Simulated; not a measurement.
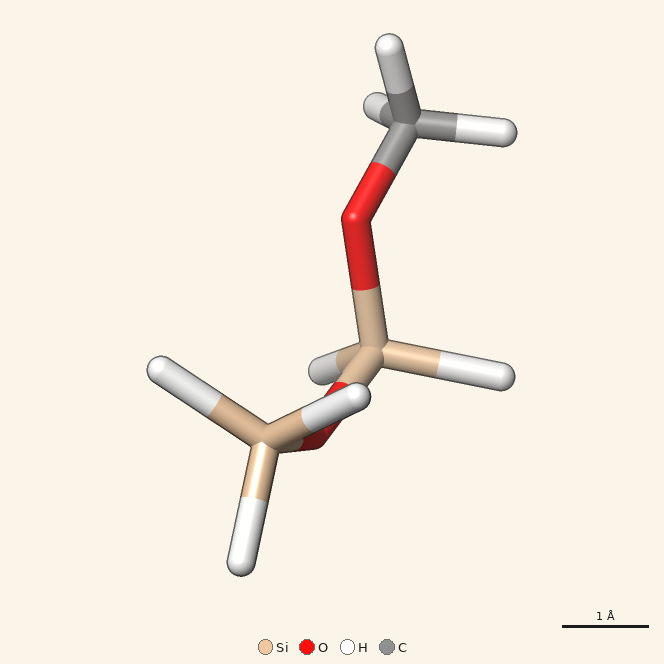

A stick model of a molecule. Every bond is drawn as one stick, whatever its order.

The computed structure is the end point of a PBE0-D4/def2-TZVP optimisation.

Describe the molecule.

Formula CH₈O₂Si₂. The point group is C1. Coordination: 2 Si tetrahedral; 2 O bent; 1 C tetrahedral.

Time and hardware: the PBE0-D4/def2-TZVP relaxation behind this (13 atoms in its input) took 16 s of wall time on 8 threads of Arm Neoverse V2. The host was shared with other jobs. The program was a development build.
